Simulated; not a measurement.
# P on W(100): the work function

The potential energy of an electron, averaged over planes parallel to the surface, for a clean slab of W(100) and one with P on its upper face (PBE). Zero is each slab's Fermi level.

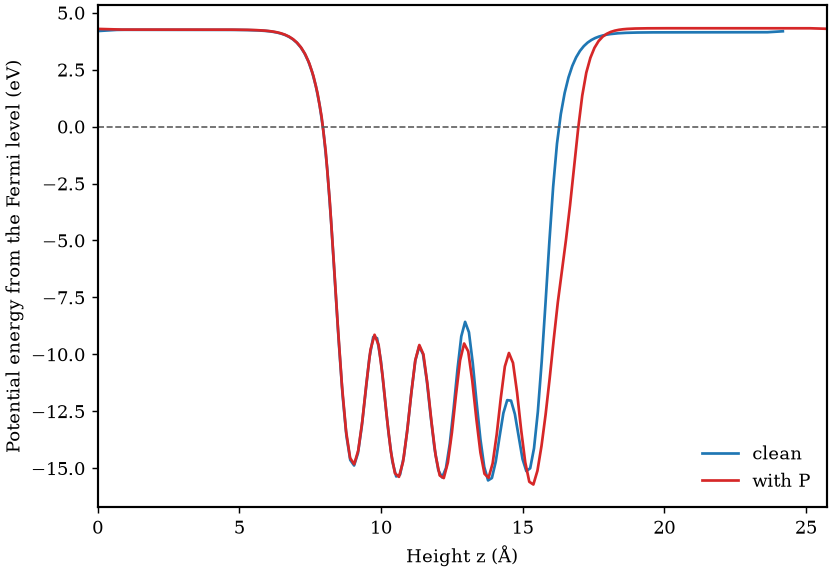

There is one P atom to 20.0 Å² of surface. P raises the work function of the covered face from 4.14 to 4.32 eV; the bare lower face of the same slab stays at 4.26 eV. A rise means that the layer carries a dipole with its negative end outwards, of 0.02 e Å for each adsorbate. The slopes at the cell's edges are the counter-step of the dipole correction.

Unless a measurement is named, the values are calculated.

Measured cost of the runs behind these results (PBE, cutoff 420 eV), all on 4 threads of Arm Neoverse V1, shared host:

| run | formula | atoms | k-mesh | wall time |
| --- | --- | --- | --- | --- |
| relaxation of atoms | W | 5 | 12×12×1 | 29 s |
| relaxation of atoms and DOS | PW10 | 22 | 6×6×1 | 6.7 min |
